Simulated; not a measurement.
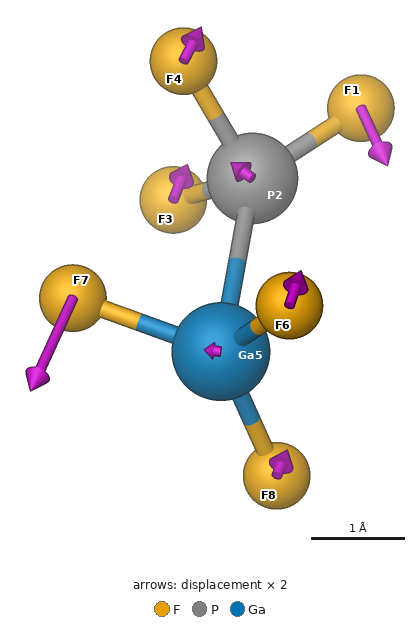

A relaxation of GaPF₆. The starting structure is drawn; purple arrows show the displacements, 2 times their true length. The two geometries are superimposed by the best rigid fit.

A ball-and-stick model, seen from a free direction.

The start comes from GFN2-xTB.

Level of theory: RKS PBE0-D4/def2-TZVP.

Input file:
```yaml
crystal:
  periodic: [false, false, false]
  atoms:
    - {symbol: F, position_ang: [1.234460, -1.742100, 1.252650]}
    - {symbol: P, position_ang: [0.688740, -0.705580, 0.200180]}
    - {symbol: F, position_ang: [0.591970, -1.706380, -0.992930]}
    - {symbol: F, position_ang: [2.073840, -0.091000, -0.172890]}
    - {symbol: Ga, position_ang: [-1.092280, 0.987720, -0.014180]}
    - {symbol: F, position_ang: [-0.712800, 2.187110, 1.161840]}
    - {symbol: F, position_ang: [-0.252470, 1.022260, -1.545440]}
    - {symbol: F, position_ang: [-2.531450, 0.047970, 0.110770]}
basis:
  gaussian: {orbitals: def2-TZVP}
hamiltonian: {xc: pbe0, dispersion: d4}
relax: {f_tol: 0.005, max_steps: 150}
```

Run as
```bash
dft run in.yaml --threads 4 --pin off --events-out ev --progress --plain --max-ram 11315MiB
```

### What did the optimiser do to the structure, and how much energy did it gain?

After 10 accepted moves (13 points after the start) the energy has fallen by 5.38 kcal/mol. Largest force component: 2.6 eV/Å at the start, 0.00028 eV/Å at the end. The line search rejected the trial steps at points 7, 9, 12 of the run, counted from 0. The forces were under the threshold at step 10 (counted from 0), but the run went on from there. F7 moves most after the best rigid fit: 0.69 Å. Largest moves by element: F 0.69 Å, P 0.17 Å, Ga 0.10 Å. Some distances before and after: P2–Ga5 2.467 → 2.560 Å, F1–P2 1.575 → 1.540 Å, Ga5–F6 1.722 → 1.745 Å, P2–F3 1.560 → 1.540 Å. Bond angles that change, for instance: F1–P2–Ga5 139.5° → 117.0°, P2–Ga5–F7 75.1° → 96.8°, P2–Ga5–F6 105.0° → 96.8°. The run took 88 s on 4 threads of Arm Neoverse V2, with other jobs on the host.
